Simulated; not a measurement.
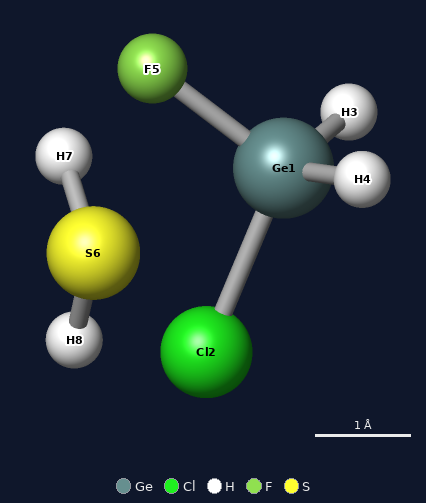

The starting structure (ball-and-stick view, seen at a tilt; atoms are numbered from 1 in the order of the input). Sticks mark near contacts. Bond lengths as drawn: Cl–Ge 2.17 Å, F–Ge 1.76 Å, Ge–H 1.54 to 1.55 Å and H–S 1.36 Å.

GeH$_{4}$SClF: nudged elastic band

The run: nudged elastic band of GeH$_{4}$SClF. Method and program: RKS PBE-D4/def2-SVP.

It belongs to a series of runs on one base structure; here: band between the two ends. Figures and captions count atoms from 1; the log counts them from 0 in places.

The program's output:
```
Engine: dft, x86_64-unknown-linux-gnu
Functional definition: PBE
  parameter kappa = 0.804
  parameter beta = 0.06672455060314922
  exchange = pbe_x(kappa = kappa, mu = beta*pi^2/3)
  correlation = pbe_c(beta = beta)
1131 factors; their error is unknown
mean field evaluation 1: about -82620.0008 eV, gradient 4.0e1 eV
mean field evaluation 2: about -82608.9610 eV, gradient 9.4e1 eV
mean field evaluation 4: about -82622.4578 eV, gradient 4.0e0 eV
mean field evaluation 8: about -82622.4118 eV, gradient 1.0e-1 eV
mean field -82622.41183429 eV, -3036.3176314280 hartree, gradient 5.8e-5 eV, S^2 0.000000; 0 other end points of the search recorded, 0 dependent functions left out
the calculation of the forces begins
reference -82622.41186608 eV, -3036.3176325964 hartree; 39, 39 occupied and 63, 63 virtual orbitals, 1131 factors
1131 factors; their error is unknown
mean field evaluation 16: about -82619.8136 eV, gradient 4.0e1 eV
mean field -82622.20779272 eV, -3036.3101330385 hartree, gradient 5.7e-5 eV, S^2 0.000000; 0 other end points of the search recorded, 0 dependent functions left out
[... from here on the field's lines of each further geometry are left out, up to the last ...]
NEB iter   1: max|band force component| = 8.605e0 eV/Å  barrier→ = 3.6990 eV  barrier← = 3.4981 eV  Δτ_max = 0.2000 Å  (180 SCF iters)
NEB iter   2: max|band force component| = 3.776e0 eV/Å  barrier→ = 2.0793 eV  barrier← = 1.8784 eV  Δτ_max = 0.2000 Å  (150 SCF iters)
NEB iter   3: max|band force component| = 1.573e0 eV/Å  barrier→ = 1.5021 eV  barrier← = 1.3012 eV  Δτ_max = 0.2000 Å  (152 SCF iters)
NEB iter   4: max|band force component| = 8.488e-1 eV/Å  barrier→ = 1.3182 eV  barrier← = 1.1173 eV  Δτ_max = 0.1971 Å  (148 SCF iters)
NEB iter   5: max|band force component| = 8.407e-1 eV/Å  barrier→ = 1.1957 eV  barrier← = 0.9947 eV  Δτ_max = 0.2000 Å  (142 SCF iters)
NEB iter   6: max|band force component| = 7.782e-1 eV/Å  barrier→ = 1.0583 eV  barrier← = 0.8574 eV  Δτ_max = 0.1590 Å  (141 SCF iters)
NEB iter   7: max|band force component| = 6.195e-1 eV/Å  barrier→ = 1.0388 eV  barrier← = 0.8378 eV  Δτ_max = 0.1607 Å  (133 SCF iters)
NEB iter   8: max|band force component| = 4.813e-1 eV/Å  barrier→ = 1.0516 eV  barrier← = 0.8506 eV  CI = image 3  Δτ_max = 0.2000 Å  (134 SCF iters)
NEB iter   9: max|band force component| = 3.645e-1 eV/Å  barrier→ = 1.0124 eV  barrier← = 0.8115 eV  CI = image 3  Δτ_max = 0.2000 Å  (139 SCF iters)
NEB iter  10: max|band force component| = 4.028e-1 eV/Å  barrier→ = 0.9544 eV  barrier← = 0.7534 eV  CI = image 3  Δτ_max = 0.1004 Å  (139 SCF iters)
NEB iter  11: max|band force component| = 2.456e-1 eV/Å  barrier→ = 0.9359 eV  barrier← = 0.7350 eV  CI = image 3  Δτ_max = 0.1008 Å  (132 SCF iters)
NEB iter  12: max|band force component| = 2.982e-1 eV/Å  barrier→ = 0.9172 eV  barrier← = 0.7162 eV  CI = image 3  Δτ_max = 0.0945 Å  (127 SCF iters)
NEB iter  13: max|band force component| = 2.419e-1 eV/Å  barrier→ = 0.9228 eV  barrier← = 0.7218 eV  CI = image 3  Δτ_max = 0.0533 Å  (129 SCF iters)
NEB iter  14: max|band force component| = 1.066e-1 eV/Å  barrier→ = 0.9197 eV  barrier← = 0.7188 eV  CI = image 3  Δτ_max = 0.0294 Å  (126 SCF iters)
NEB iter  15: max|band force component| = 6.616e-2 eV/Å  barrier→ = 0.9177 eV  barrier← = 0.7168 eV  CI = image 3  Δτ_max = 0.0503 Å  (126 SCF iters)
NEB iter  16: max|band force component| = 3.976e-2 eV/Å  barrier→ = 0.9169 eV  barrier← = 0.7160 eV  CI = image 3  Δτ_max = 0.0304 Å  (125 SCF iters)
NEB iter  17: max|band force component| = 6.638e-2 eV/Å  barrier→ = 0.9162 eV  barrier← = 0.7153 eV  CI = image 3  Δτ_max = 0.0678 Å  (26 SCF iters)
NEB iter  18: max|band force component| = 4.066e-2 eV/Å  barrier→ = 0.9157 eV  barrier← = 0.7148 eV  CI = image 3  Δτ_max = 0.0276 Å  (128 SCF iters)
NEB iter  19: max|band force component| = 6.768e-2 eV/Å  barrier→ = 0.9151 eV  barrier← = 0.7142 eV  CI = image 3  Δτ_max = 0.0714 Å  (25 SCF iters)
the calculation of the forces begins
reference -82622.10802461 eV, -3036.3064666282 hartree; 39, 39 occupied and 63, 63 virtual orbitals, 1131 factors
1131 factors; their error is unknown
mean field evaluation 704: about -82621.4741 eV, gradient 8.1e-3 eV
mean field -82621.47409354 eV, -3036.2831700910 hartree, gradient 4.5e-5 eV, S^2 0.000000; 1 other end points of the search recorded, 0 dependent functions left out
the calculation of the forces begins
reference -82621.47412383 eV, -3036.2831712043 hartree; 39, 39 occupied and 63, 63 virtual orbitals, 1131 factors
NEB iter  20: max|band force component| = 4.572e-2 eV/Å  barrier→ = 0.9150 eV  barrier← = 0.7140 eV  CI = image 3  Δτ_max = 0.0000 Å  (260 SCF iters)
```

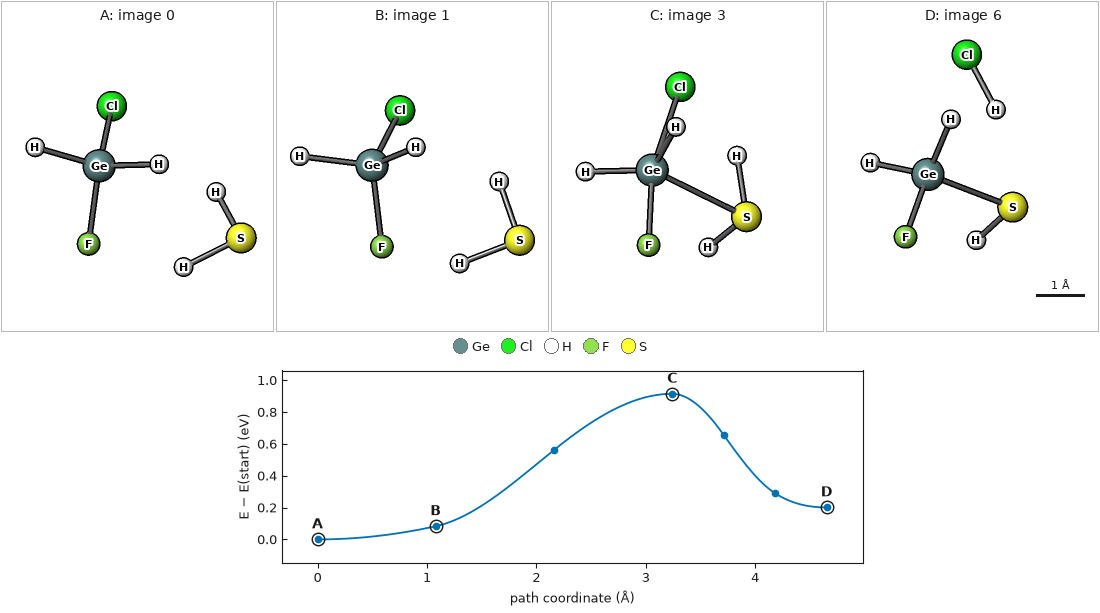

Images of the last band (counted from 0; ball-and-stick, seen at a tilt) above the energy along the path; the line is a cubic interpolation that uses the forces. The highest image is number 3, 0.915 eV above the start and 0.714 eV above the end (the climbing image); the end lies 0.201 eV above the start. The path is 4.66 Å long. The band converged in 20 iterations.

```
Total energy: -82621.67673142 eV, -3036.2906168959 hartree
Atom 0 at    -0.230255     0.081047    -0.113449 Å, force     0.005175    -0.005101     0.002182 eV/Å
Atom 1 at    -0.053428     0.601930     2.332140 Å, force    -0.002956     0.004220    -0.002047 eV/Å
Atom 2 at     0.850400    -0.996466     0.115567 Å, force    -0.005920     0.008421    -0.000869 eV/Å
Atom 3 at    -0.023612     1.567881    -0.459893 Å, force     0.000874    -0.005131     0.001147 eV/Å
Atom 4 at    -0.870749    -0.542131    -1.663144 Å, force     0.000798    -0.000577    -0.000965 eV/Å
Atom 5 at    -2.582451    -0.253433     0.744262 Å, force     0.000766     0.000133     0.007375 eV/Å
Atom 6 at    -2.362767    -1.579760     0.972879 Å, force    -0.004181    -0.001253    -0.007506 eV/Å
Atom 7 at    -1.838538     0.142034     1.930336 Å, force     0.005444    -0.000713     0.000682 eV/Å
Dipole moment:    -0.304490    -0.218792     0.065466 e Å
this run last wrote the band of iteration 20 to [file]; this run last wrote the band within `neb.f_tol` of iteration 18 to [file]
```

The last band as extended XYZ (Å, eV, eV/Å):
```
8
Properties=species:S:1:pos:R:3:forces:R:3 image=0 energy=-82622.59166
Ge    0.2950    0.0805   -0.0372    0.0040   0.0098   0.0067
Cl    0.4416   -0.0435    2.1243    0.0001  -0.0002  -0.0076
H     1.7112   -0.1369   -0.6157   -0.0041  -0.0021  -0.0017
H    -0.4657    1.3550   -0.4458    0.0016  -0.0027   0.0047
F    -0.6475   -1.3162   -0.5561   -0.0007  -0.0046   0.0009
S    -3.2787    0.1105    0.9963    0.0039   0.0007   0.0066
H    -2.6885   -0.9131    0.3176    0.0007  -0.0035  -0.0012
H    -2.4787   -0.1152    2.0752   -0.0055   0.0025  -0.0083
8
Properties=species:S:1:pos:R:3:forces:R:3 image=1 energy=-82622.50886
Ge    0.3352    0.1650   -0.1030    0.0357  -0.0059   0.0025
Cl    0.1788    0.0823    2.0658    0.0315  -0.0362  -0.0142
H     1.7037   -0.4504   -0.4536    0.0677   0.0573  -0.0449
H     0.0095    1.5979   -0.5665   -0.0141  -0.0115  -0.0146
F    -0.8407   -0.9225   -0.8252    0.0245  -0.0553   0.0738
S    -3.3983   -0.2255    1.1006   -0.0799   0.0152   0.0413
H    -2.6658   -1.2644    0.6158   -0.0281   0.0423  -0.0508
H    -2.4338    0.0387    2.0248   -0.0373  -0.0057   0.0070
8
Properties=species:S:1:pos:R:3:forces:R:3 image=2 energy=-82622.02980
Ge    0.1053    0.1710   -0.0898    0.1785   0.0271  -0.0047
Cl    0.0397    0.3696    2.1386    0.0542  -0.1141  -0.1124
H     1.3215   -0.7682   -0.1554    0.2453   0.1205  -0.1316
H     0.0826    1.6401   -0.5452    0.0747   0.0214  -0.0688
F    -0.9399   -0.6620   -1.2456   -0.0316  -0.0770   0.2455
S    -3.0020   -0.2675    0.8923   -0.2398   0.0006   0.0772
H    -2.4791   -1.5257    0.8875   -0.0748   0.0454  -0.0317
H    -2.2396    0.0638    1.9764   -0.2064  -0.0238   0.0265
8
Properties=species:S:1:pos:R:3:forces:R:3 image=3 energy=-82621.67670
Ge   -0.2303    0.0810   -0.1134    0.0052  -0.0051   0.0022
Cl   -0.0534    0.6019    2.3321   -0.0030   0.0042  -0.0020
H     0.8504   -0.9965    0.1156   -0.0059   0.0084  -0.0009
H    -0.0236    1.5679   -0.4599    0.0009  -0.0051   0.0011
F    -0.8707   -0.5421   -1.6631    0.0008  -0.0006  -0.0010
S    -2.5825   -0.2534    0.7443    0.0008   0.0001   0.0074
H    -2.3628   -1.5798    0.9729   -0.0042  -0.0013  -0.0075
H    -1.8385    0.1420    1.9303    0.0054  -0.0007   0.0007
8
Properties=species:S:1:pos:R:3:forces:R:3 image=4 energy=-82621.93510
Ge   -0.3494    0.0315   -0.2129   -0.2306  -0.1064  -0.2191
Cl   -0.1830    0.5454    2.5143   -0.3325   0.0242   0.3162
H     0.7464   -0.9990    0.1480   -0.1868   0.0402   0.1000
H    -0.0324    1.5350   -0.3698   -0.0950  -0.0790   0.0810
F    -0.8162   -0.4970   -1.8296    0.1018  -0.0266  -0.3494
S    -2.5413   -0.2392    0.6589    0.0638  -0.0237  -0.1368
H    -2.3755   -1.5681    0.9153    0.0233  -0.0111  -0.0406
H    -1.5602    0.2125    2.0344    0.6559   0.1824   0.2487
8
Properties=species:S:1:pos:R:3:forces:R:3 image=5 energy=-82622.30235
Ge   -0.4383   -0.0049   -0.3344   -0.0957  -0.0416  -0.1245
Cl   -0.1975    0.5383    2.7640   -0.0221   0.0449   0.2130
H     0.6046   -1.0169    0.1861   -0.1267  -0.0072   0.0416
H    -0.0767    1.4950   -0.3110   -0.0739  -0.0414   0.0076
F    -0.7041   -0.4441   -2.0162    0.0919   0.0032  -0.1769
S    -2.5337   -0.2419    0.5558    0.0114  -0.0290  -0.0763
H    -2.3762   -1.5680    0.8308    0.0181  -0.0063  -0.0430
H    -1.3895    0.2635    2.1835    0.1972   0.0774   0.1586
8
Properties=species:S:1:pos:R:3:forces:R:3 image=6 energy=-82622.39073
Ge   -0.4827   -0.0169   -0.4320    0.0210   0.0282   0.0273
Cl   -0.1960    0.5918    3.0637    0.0000   0.0008   0.0010
H     0.5220   -1.0135    0.1806   -0.0055  -0.0060   0.0024
H    -0.1439    1.4852   -0.3727   -0.0006   0.0037  -0.0015
F    -0.6204   -0.4514   -2.1313   -0.0045  -0.0084  -0.0305
S    -2.5199   -0.2537    0.5087   -0.0017  -0.0005  -0.0077
H    -2.3799   -1.6016    0.6519   -0.0137  -0.0165   0.0118
H    -1.2908    0.2813    2.3898    0.0049  -0.0013  -0.0027
```

This output came from the following input.

Input file:
```yaml
crystal:
  periodic: [false, false, false]
  atoms:
    - { symbol: Ge, position_ang: [0.294962, 0.080461, -0.037153] }
    - { symbol: Cl, position_ang: [0.441634, -0.043524, 2.124314] }
    - { symbol: H, position_ang: [1.711175, -0.136917, -0.615689] }
    - { symbol: H, position_ang: [-0.465737, 1.355, -0.44582] }
    - { symbol: F, position_ang: [-0.647526, -1.316167, -0.556053] }
    - { symbol: S, position_ang: [-3.278721, 0.110452, 0.996322] }
    - { symbol: H, position_ang: [-2.688538, -0.913051, 0.317597] }
    - { symbol: H, position_ang: [-2.47865, -0.115153, 2.07518] }
basis:
  gaussian: { orbitals: def2-SVP }
hamiltonian:
  xc: pbe
  dispersion: d4
neb:
  order_check: false
  images: 5
  f_tol: 0.05
  max_iterations: 60
  final_atoms:
    - { symbol: Ge, position_ang: [-0.48265545, -0.01694136, -0.43203808] }
    - { symbol: Cl, position_ang: [-0.19604739, 0.59177554, 3.06372524] }
    - { symbol: H, position_ang: [0.52204111, -1.01352946, 0.18058528] }
    - { symbol: H, position_ang: [-0.14386264, 1.48516576, -0.37273312] }
    - { symbol: F, position_ang: [-0.62036234, -0.45139252, -2.13127248] }
    - { symbol: S, position_ang: [-2.51985667, -0.25367138, 0.50873283] }
    - { symbol: H, position_ang: [-2.3798974, -1.60160533, 0.65191648] }
    - { symbol: H, position_ang: [-1.29076023, 0.28129973, 2.38978184] }
  initial_path:
    images:
      - { positions_ang: [[0.294962, 0.080461, -0.037153], [0.441634, -0.043524, 2.124314], [1.711175, -0.136917, -0.615689], [-0.465737, 1.355, -0.44582], [-0.647526, -1.316167, -0.556053], [-3.278721, 0.110452, 0.996322], [-2.688538, -0.913051, 0.317597], [-2.47865, -0.115153, 2.07518]] }
      - { positions_ang: [[0.19873385, 0.05419946, -0.02070456], [0.2853606, -0.03247136, 2.27685807], [1.63227493, -0.0902322, -0.57210306], [-0.54922049, 1.32645313, -0.46638818], [-0.69117932, -1.33280084, -0.55866538], [-2.99377633, 0.07346609, 0.9257857], [-2.84890163, -0.89839723, 0.20468323], [-2.1446926, -0.07911606, 2.06923218]] }
      - { positions_ang: [[0.1025057, 0.02793792, -0.00425613], [0.1290872, -0.02141871, 2.42940214], [1.55337485, -0.04354739, -0.52851712], [-0.63270398, 1.29790625, -0.48695636], [-0.73483264, -1.34943468, -0.56127776], [-2.70883166, 0.03648018, 0.85524939], [-3.00926525, -0.88374346, 0.09176946], [-1.81073521, -0.04307912, 2.06328437]] }
      - { positions_ang: [[0.00627755, 0.00167638, 0.01219231], [-0.02718621, -0.01036607, 2.58194622], [1.47447478, 0.00313741, -0.48493118], [-0.71618747, 1.26935938, -0.50752453], [-0.77848595, -1.36606852, -0.56389014], [-2.423887, -0.00050572, 0.78471309], [-3.16962888, -0.86908968, -0.02114431], [-1.47677781, -0.00704218, 2.05733655]] }
      - { positions_ang: [[-0.15670012, -0.00452953, -0.13588449], [-0.08347327, 0.1903478, 2.74253923], [1.15699689, -0.33575154, -0.26309236], [-0.52541253, 1.34129484, -0.46259406], [-0.72577808, -1.06117652, -1.08635092], [-2.45587689, -0.08489428, 0.69271967], [-2.90638505, -1.11326157, 0.20320929], [-1.41477195, 0.08907179, 2.16815165]] }
      - { positions_ang: [[-0.31967779, -0.01073544, -0.28396128], [-0.13976033, 0.39106167, 2.90313224], [0.839519, -0.6746405, -0.04125354], [-0.33463758, 1.4132303, -0.41766359], [-0.67307021, -0.75628452, -1.6088117], [-2.48786678, -0.16928283, 0.60072625], [-2.64314123, -1.35743345, 0.42756289], [-1.35276609, 0.18518576, 2.27896674]] }
      - { positions_ang: [[-0.48265545, -0.01694136, -0.43203808], [-0.19604739, 0.59177554, 3.06372524], [0.52204111, -1.01352946, 0.18058528], [-0.14386264, 1.48516576, -0.37273312], [-0.62036234, -0.45139252, -2.13127248], [-2.51985667, -0.25367138, 0.50873283], [-2.3798974, -1.60160533, 0.65191648], [-1.29076023, 0.28129973, 2.38978184]] }
```

Command:
```bash
dft run input.yaml --threads 2 --pin off --max-ram 3072MiB --backend cpu --events-out ev --progress --plain --runs-dir out
```

Key numbers:

- outcome: converged
- highest image above the start: 0.915 eV
- highest image above the end: 0.714 eV
- hardware: 2 threads of AMD EPYC (Zen 3), 144 GiB of memory available, shared host
- wall time: 2.6 min (CPU time 5.1 min)
- peak memory: 0.17 GiB

Whether the highest image is a saddle point, and of what order, was not checked.
